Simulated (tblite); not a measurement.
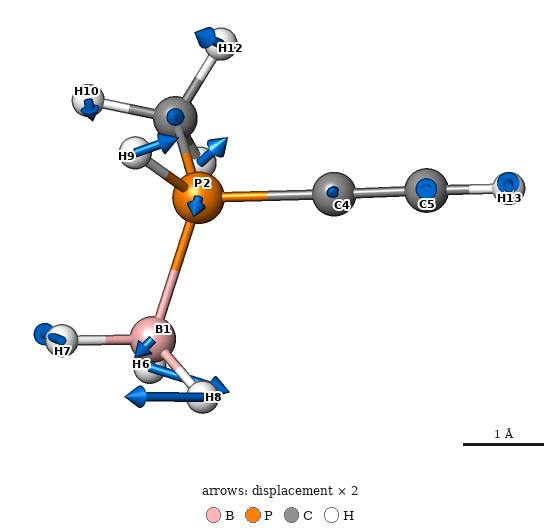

A relaxation of C3H8BP. The starting structure is drawn; blue arrows show the displacements, magnified 2 times. The two geometries are superimposed by the best rigid fit.

Style: ball-and-stick. Shown at a tilt.

Level of theory: tblite 0.8.0, GFN2-xTB geometry optimisation, gas phase. 

**Which element moves most?**

Hydrogen: up to 0.60 Å, against 0.19 Å for carbon.

**What happened in the run?**

An H atom moves most after the best rigid fit: 0.60 Å. By element the largest moves are H 0.60 Å, C 0.19 Å, B 0.17 Å, P 0.15 Å. Near-neighbour distances that change, for instance: H–P 1.434 → 1.397 Å, C–P 1.798 → 1.834 Å, C–H 1.121 → 1.089 Å, B–P 1.884 → 1.915 Å. Among the angles between lasting bonds that change: B–P–H 106.2° → 120.2°, C–P–H 110.0° → 97.8°, H–B–H 104.4° → 113.4°. Among other motions, groups turn about B–P by about 35°. Over 66 geometry steps the energy falls by 50.8 kJ/mol.
